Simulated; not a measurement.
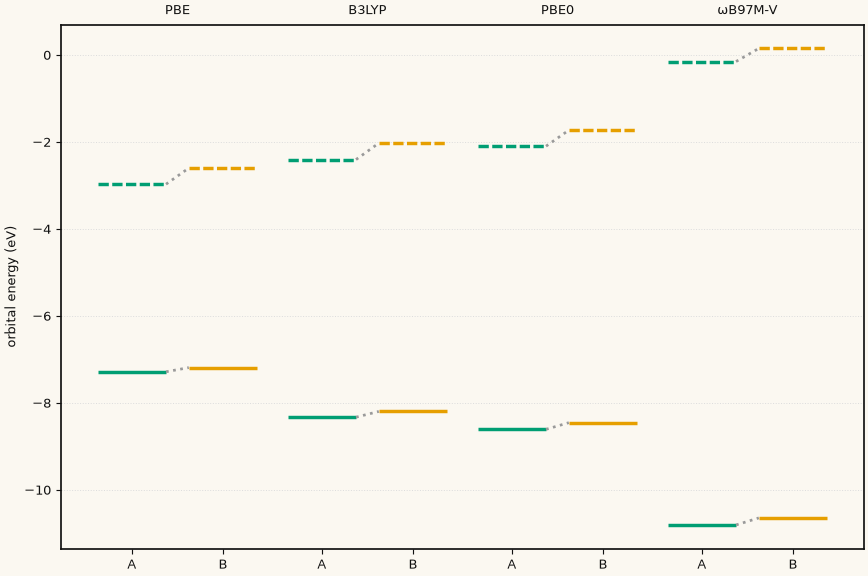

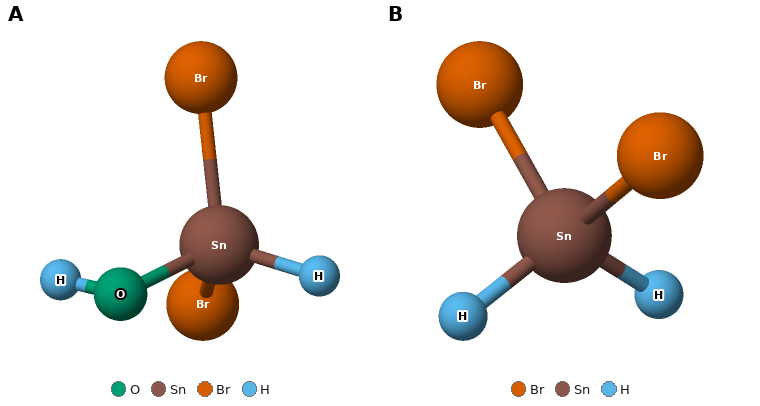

One change: A, SnH₂OBr₂ (SMILES [OH][SnH]([Br])[Br]), becomes B, SnH₂Br₂ (SMILES [Br][SnH2][Br]). OH on Sn is replaced by H. HOMO (solid) and LUMO (dashed) computed in def2-TZVPP at PBE0-D4/def2-TZVP geometries, both minima by their frequencies, gas phase. Empty levels above zero depend strongly on the basis.

**What does the change do to HOMO and LUMO?**

PBE: the HOMO rises by 0.10 eV, the LUMO rises by 0.37 eV, and the separation goes from 4.31 to 4.59 eV. B3LYP: the HOMO rises by 0.13 eV, the LUMO rises by 0.38 eV, and the separation goes from 5.92 to 6.17 eV. PBE0: the HOMO rises by 0.15 eV, the LUMO rises by 0.37 eV, and the separation goes from 6.51 to 6.73 eV. ωB97M-V: the HOMO rises by 0.16 eV, the LUMO rises by 0.30 eV, and the separation goes from 10.66 to 10.80 eV.

**Do the functionals agree on the effect?**

They agree on the direction for both levels; the HOMO shift lies between 0.10 and 0.16 eV and the LUMO shift between 0.30 and 0.38 eV, while the separations themselves differ by up to 6.3 eV between functionals.

Caveats: core potentials past krypton; spin-orbit coupling is left out, and with Sn it can shift these values.
